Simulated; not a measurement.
**Single-point calculation, with input and output: HoTe (part 1 of 2)**

HoTe (Fm-3m, 2 atoms in the cell), computed with DFT PBE+U+J, spin-orbit coupling, plane waves, PAW, U = 6 eV, J = 0.7 eV on Ho atom 1 f.

The structure was built on a prototype by a generator; it need not be a known phase. The run did not end well. It belongs to a series of runs on one base structure; here: random orbitals: random, high filling.

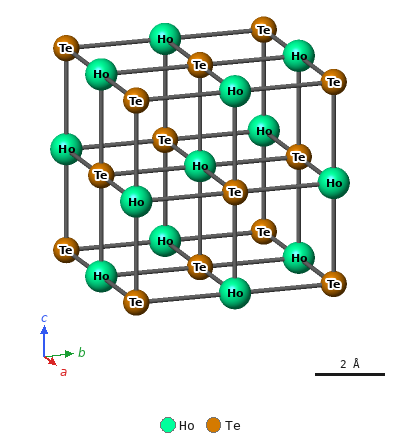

Figure 1. The structure (ball-and-stick view of the cell 4 times as large as that of the calculation, set on its symmetry axes, seen slightly off an axis). Near neighbours in the crystal (not all of them lie inside the picture): Ho has 6 Te at 3.04 Å; Te has 6 Ho at 3.04 Å.

## The input
```yaml
crystal:
  lattice:
    - [0.0, 3.03599961, 3.03599961]
    - [3.03599961, 0.0, 3.03599961]
    - [3.03599961, 3.03599961, 0.0]
  atoms:
    - { symbol: Ho, position: [0.5, 0.5, 0.5], spin: 4.0, spin_axis: [0.707107, 0.707107, 0.0] }
    - { symbol: Te, position: [0.0, 0.0, 0.0] }
basis:
  ecutwfc: 420
  ecutrho_ratio: 4
kpoints:
  mp_grid: { grid: [5, 5, 5] }
hamiltonian:
  xc: pbe
  hubbard:
    sites:
      - { site: 0, l: f, u: 6.0, j: 0.7, starting_ns: [{ occupation_matrix: s0 }] }
    occupation_matrices:
      s0:
        spinor_matrix:
          - [[0.63154, 0.0], [0.02727, -0.13331], [0.01498, 0.06171], [0.06306, 0.05844], [-0.01242, 0.06658], [0.00765, -0.00448], [-0.09197, -0.05613], [0.23933, -0.23933], [0.07498, 0.11354], [-0.05423, -0.03304], [-0.08591, 0.00326], [-0.0383, -0.05586], [-0.00224, 0.00857], [0.10472, -0.02534]]
          - [[0.02727, 0.13331], [0.73376, 0.0], [-0.02347, 0.12818], [-0.09769, -0.00331], [0.04876, 0.00258], [0.02104, -0.05283], [0.02645, -0.07097], [-0.11354, -0.07498], [0.16705, -0.16705], [-0.07404, -0.10724], [0.07142, -0.06674], [-0.03631, 0.03266], [0.02248, 0.05223], [0.03148, 0.06889]]
          - [[0.01498, -0.06171], [-0.02347, -0.12818], [0.65917, 0.0], [-0.03325, -0.03337], [0.09685, -0.11254], [-0.07258, 0.01802], [0.00975, -0.00783], [0.03304, 0.05423], [0.10724, 0.07404], [0.21979, -0.21979], [0.04711, 8.0e-05], [0.0111, 0.14806], [0.03858, -0.06407], [-0.00136, 0.01244]]
          - [[0.06306, -0.05844], [-0.09769, 0.00331], [-0.03325, 0.03337], [0.72222, 0.0], [0.01123, 0.1544], [-0.07078, 0.0682], [0.03649, -0.04667], [-0.00326, 0.08591], [0.06674, -0.07142], [-8.0e-05, -0.04711], [0.17521, -0.17521], [-0.11712, -0.10123], [0.00182, -0.09827], [0.0072, 0.05881]]
          - [[-0.01242, -0.06658], [0.04876, -0.00258], [0.09685, 0.11254], [0.01123, -0.1544], [0.69933, 0.0], [-0.03549, -0.01272], [0.02336, 0.01885], [0.05586, 0.0383], [-0.03266, 0.03631], [-0.14806, -0.0111], [0.10123, 0.11712], [0.19139, -0.19139], [0.03409, -0.01611], [-0.02984, 0.00319]]
          - [[0.00765, 0.00448], [0.02104, 0.05283], [-0.07258, -0.01802], [-0.07078, -0.0682], [-0.03549, 0.01272], [0.67622, 0.0], [-0.18229, -0.00477], [-0.00857, 0.00224], [-0.05223, -0.02248], [0.06407, -0.03858], [0.09827, -0.00182], [0.01611, -0.03409], [0.20773, -0.20773], [0.13227, -0.12552]]
          - [[-0.09197, 0.05613], [0.02645, 0.07097], [0.00975, 0.00783], [0.03649, 0.04667], [0.02336, -0.01885], [-0.18229, 0.00477], [0.76777, 0.0], [0.02534, -0.10472], [-0.06889, -0.03148], [-0.01244, 0.00136], [-0.05881, -0.0072], [-0.00319, 0.02984], [0.12552, -0.13227], [0.143, -0.143]]
          - [[0.23933, 0.23933], [-0.11354, 0.07498], [0.03304, -0.05423], [-0.00326, -0.08591], [0.05586, -0.0383], [-0.00857, -0.00224], [0.02534, 0.10472], [0.63154, 0.0], [0.02727, -0.13331], [0.01498, 0.06171], [0.06306, 0.05844], [-0.01242, 0.06658], [0.00765, -0.00448], [-0.09197, -0.05613]]
          - [[0.07498, -0.11354], [0.16705, 0.16705], [0.10724, -0.07404], [0.06674, 0.07142], [-0.03266, -0.03631], [-0.05223, 0.02248], [-0.06889, 0.03148], [0.02727, 0.13331], [0.73376, 0.0], [-0.02347, 0.12818], [-0.09769, -0.00331], [0.04876, 0.00258], [0.02104, -0.05283], [0.02645, -0.07097]]
          - [[-0.05423, 0.03304], [-0.07404, 0.10724], [0.21979, 0.21979], [-8.0e-05, 0.04711], [-0.14806, 0.0111], [0.06407, 0.03858], [-0.01244, -0.00136], [0.01498, -0.06171], [-0.02347, -0.12818], [0.65917, 0.0], [-0.03325, -0.03337], [0.09685, -0.11254], [-0.07258, 0.01802], [0.00975, -0.00783]]
          - [[-0.08591, -0.00326], [0.07142, 0.06674], [0.04711, -8.0e-05], [0.17521, 0.17521], [0.10123, -0.11712], [0.09827, 0.00182], [-0.05881, 0.0072], [0.06306, -0.05844], [-0.09769, 0.00331], [-0.03325, 0.03337], [0.72222, 0.0], [0.01123, 0.1544], [-0.07078, 0.0682], [0.03649, -0.04667]]
          - [[-0.0383, 0.05586], [-0.03631, -0.03266], [0.0111, -0.14806], [-0.11712, 0.10123], [0.19139, 0.19139], [0.01611, 0.03409], [-0.00319, -0.02984], [-0.01242, -0.06658], [0.04876, -0.00258], [0.09685, 0.11254], [0.01123, -0.1544], [0.69933, 0.0], [-0.03549, -0.01272], [0.02336, 0.01885]]
          - [[-0.00224, -0.00857], [0.02248, -0.05223], [0.03858, 0.06407], [0.00182, 0.09827], [0.03409, 0.01611], [0.20773, 0.20773], [0.12552, 0.13227], [0.00765, 0.00448], [0.02104, 0.05283], [-0.07258, -0.01802], [-0.07078, -0.0682], [-0.03549, 0.01272], [0.67622, 0.0], [-0.18229, -0.00477]]
          - [[0.10472, 0.02534], [0.03148, -0.06889], [-0.00136, -0.01244], [0.0072, -0.05881], [-0.02984, -0.00319], [0.13227, 0.12552], [0.143, 0.143], [-0.09197, 0.05613], [0.02645, 0.07097], [0.00975, 0.00783], [0.03649, 0.04667], [0.02336, -0.01885], [-0.18229, 0.00477], [0.76777, 0.0]]
    ns_hold: { iters: 12 }
scf:
  occupations: { method: gaussian, width: 0.05 }
  lower_state_search: "off"
  max_iter: 150
output:
  forces: true
  stress: true
  eigenvalues: true
  populations: true
  hubbard: { sites: [{ site: 0, l: f }] }
magnetization:
  noncollinear: true
  spin_orbit: true
```

Machine: 2 threads of Arm Neoverse V2, 240 GiB of memory available, shared host.

Run as:
```bash
dft run input.yaml --threads 2 --pin off --max-ram 3072MiB --backend cpu --events-out ev --progress --plain --runs-dir out
```

## Output
```
Warning: crystal.symmetry: narrowed to the stabiliser of the occupation matrices — unitary ops 4 → 2, anti-unitary 4 → 0; lowered by the specified shell (site 0, l: f); largest admitted image defect 4.4e-16, smallest excluded 1.3e-1 — at a splitting's scale: the group the occupation matrices' own texture admits
Warning: output.stress: scf.convergence.dr2_threshold = 1e-7 eV (the SCF's general default) is looser than the 2e-10 eV advised for a printed stress (1e-10 eV for each atom of the cell: 2). What an SCF threshold leaves in a stress goes as its square root, and in the free energy as the threshold itself, and one threshold admits the most on a small cell: of the crystals measured, under no hybrid functional and no lock of the moments, on runs that ended without the residual-converged pass, on stresses that held no estimate of that error, the worst erred by over 100 MPa in a component at 1e-7 eV an atom and by under 5 at 1e-10. Set scf.convergence.dr2_threshold to 2e-10 eV or tighter. The threshold is an SCF's pass mark: one that does not reach it within its budget of iterations ends unconverged, or closes short of it on a stop that the run arms, and scf.convergence.dr2_threshold's page says what that costs each kind of run
Ho: projections on atomic orbitals take those of the free atom [Kr 4d10] 4f11 5s2 5p6 5d0 6s2, of charge +0.00 (hamiltonian.pseudopotentials.projection_atoms); the dataset's partial waves leave at most 4.4e-4 of an orbital's norm unspanned inside its sphere
Te: projections on atomic orbitals take those of the free atom [Kr] 4d10 5s2 5p4, of charge +0.00 (hamiltonian.pseudopotentials.projection_atoms); the dataset's partial waves leave at most 2.3e-7 of an orbital's norm unspanned inside its sphere
band count auto-derived: 48, from the close of a first SCF at 46 (N_el = 37.0; filled up to band 37; 46 by the electrons, moments and atoms)
Engine: dft, aarch64-unknown-linux-gnu
Pseudopotentials: kind: paw_fr
Pseudopotential: Ho, paw_fr, valence charge 21, recommended cutoff 420 eV (normal), Ho.paw#standard-fr
Pseudopotential: Te, paw_fr, valence charge 16, recommended cutoff 420 eV (normal), Te.paw#standard-fr
Functional definition: PBE
  parameter kappa = 0.804
  parameter beta = 0.06672455060314922
  exchange = pbe_x(kappa = kappa, mu = beta*pi^2/3)
  correlation = pbe_c(beta = beta)
Crystal: 2 atoms, lattice volume = 55.967 Å³
Basis set: ecut = 420 eV, 1067 PW (Γ), exchange–correlation on 60×60×60 points (8 copies of the dense FFT grid, shifted against one another)
Bands: 46, of which v1, the nominal top of the filled ones, is band 37 counted from 1 (36 counted from 0)
Symmetry: 2 space group operations
k-points: 63 of 125
Projection manifold: j_resolved (fully-relativistic pseudo-atomic orbitals)
Non-local potential: Ho, projectors of the file, l = 0: 3, l = 1: 4, l = 2: 4, l = 3: 6
Non-local potential: Te, projectors of the file, l = 0: 2, l = 1: 4, l = 2: 4, l = 3: 4
PAW form: soft (Blöchl's): semilocal exchange-correlation on the pseudo side does not see the compensation charge
PAW one-centre angular grid: Ho, 590 points (default); XC on 64 Gauss nodes
PAW one-centre angular grid: Te, 590 points (default); XC on 64 Gauss nodes
Initial density: superposition of atomic densities (chi_scale 0.1, normalization cell, long waves kept (reshape's long-wave potential 0.00 eV rms))
Starting moments: Σ|m| = 4 μB on 1 of 2 sites
Initial wavefunctions: pseudopotential atomic-orbital guess
Functional: x = pbe(κ = 0.804, μ = 0.2195149727645171), c = pbe(β = 0.06672455060314922)
```

The run behind this (2 atoms in its input) was stopped at its time limit after 88 s of wall time on 2 threads of Arm Neoverse V2. The machine was shared, and the program was a development build.
